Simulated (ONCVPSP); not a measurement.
Pseudopotential generation, with input and output: In

- system: indium (In, Z = 49), core [Kr] 4d10, reference valence 5s1.5 5p1.5, valence charge 3.
- method: ONCV potential, PBE, fully relativistic, made with ONCVPSP 4.0.1

**Input**
```
# ATOM AND REFERENCE CONFIGURATION
# atsym  z   nc   nv     iexc    psfile
  In 49.00    9    2        4      upf
#
#   n    l    f
    1    0    2.00
    2    0    2.00
    2    1    6.00
    3    0    2.00
    3    1    6.00
    3    2   10.00
    4    0    2.00
    4    1    6.00
    4    2   10.00
    5    0    1.50
    5    1    1.50
#
# PSEUDOPOTENTIAL AND OPTIMIZATION
# lmax
    2
#
#   l,   rc,      ep,       ncon, nbas, qcut
    0    1.65    0.00    4    7    3.50
    1    2.65    0.00    4    9    2.60
    2    2.05    0.18    3    7    4.20
#
# LOCAL POTENTIAL
# lloc, lpopt,  rc(5),   dvloc0
    4    5    1.30    1.00
#
# VANDERBILT-KLEINMAN-BYLANDER PROJECTORs
# l, nproj, debl
    0    2    2.20
    1    2    0.60
    2    3    2.30
#
# MODEL CORE CHARGE
# icmod, fcfact, rcfact
    0    0.00    0.00
#
# LOG DERIVATIVE ANALYSIS
# epsh1, epsh2, depsh
   -2.00    5.00    0.02
#
# OUTPUT GRID
# rlmax, drl
    6.00    0.01
#
# TEST CONFIGURATIONS
# ncnf
    4
# nvcnf
#   n    l    f
    2
    5    0    2.00
    5    1    1.00
#
    2
    5    0    2.00
    5    1    0.00
#
    2
    5    0    1.00
    5    1    0.00
#
    2
    5    0    1.00
    5    1    1.00
#
```

Launched with:
```bash
oncvpspr.x < In.dat > In.out
```

**Output (extracts)**
```
ONCVPSP  (Optimized Norm-Conservinng Vanderbilt PSeudopotential)
relativistic version 4.0.1

#   n    l    f        energy (Ha)
    1    0    2.00    -1.0193396D+03
    2    0    2.00    -1.5260699D+02
    2    1    6.00    -1.3456222D+02    -1.4231182D+02
    3    0    2.00    -2.8985394D+01
    3    1    6.00    -2.3432052D+01    -2.4831846D+01
    3    2   10.00    -1.5801796D+01    -1.6088566D+01
    4    0    2.00    -4.4258893D+00
    4    1    6.00    -2.8256331D+00    -3.0699337D+00
    4    2   10.00    -7.0187622D-01    -7.3354806D-01
    5    0    1.50    -3.2046046D-01
    5    1    1.50    -1.0224494D-01    -1.1401393D-01

Reference configufation results
  iterations    21
  all-electron total energy (Ha)   -5.88310872D+03

Begin loop to  construct optimized pseudo wave functions
and semi-local pseudopoentials for all angular momenta

   Wellstate for l =  0  n =  7 kap= -1
     eigenvalue =   1.8795
     asymptotic potential =   2.3795
     half-point radius =  4.2193

Calculating optimized projector #   1

 for l=   0

    Fraction of norm inside rc  0.134526
    Optimizing pswf for qcut=   3.50 a_B^-1,  ecut=   6.13 Ha

optimize: ERROR ps0norm > uunorm, code will stop
```

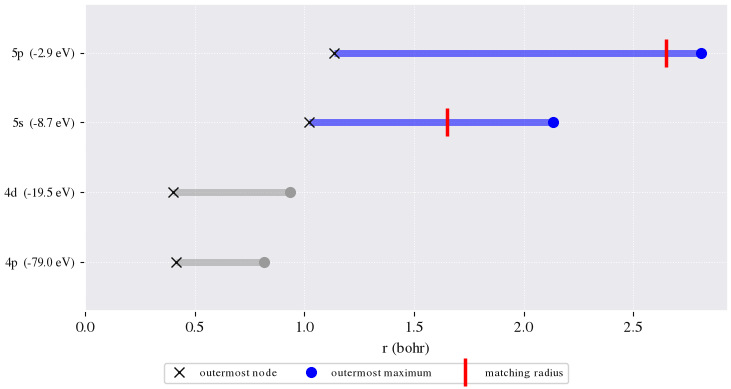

Fig. 1: Outer shells of the all-electron reference atom: each bar runs from the outermost node (or the nucleus) to the outermost maximum of u(r); the tick is the radius chosen for the pseudo-wave. Shells without a tick have no pseudo-wave of their own. Levels, nodes and maxima are from ld1.x, scalar-relativistic.

- Radii against the shells: 5s: 1.65 bohr, between node and maximum; 5p: 2.65 bohr, between node and maximum.

**Outcome**

```tsv
quantity	value
outcome	ended with an error
hardware	1 CPU thread, shared host
```

**What went wrong**

The generator stopped with the message “optimize: ERROR ps0norm > uunorm, code will stop”. In words: the continuity conditions at rc already need more norm inside rc than the all-electron wave has, so norm conservation cannot be met. It was at work on the s channel when it stopped.

Run time: the ONCVPSP run behind this lasted 0.28 s of wall time on one thread (processor not recorded).
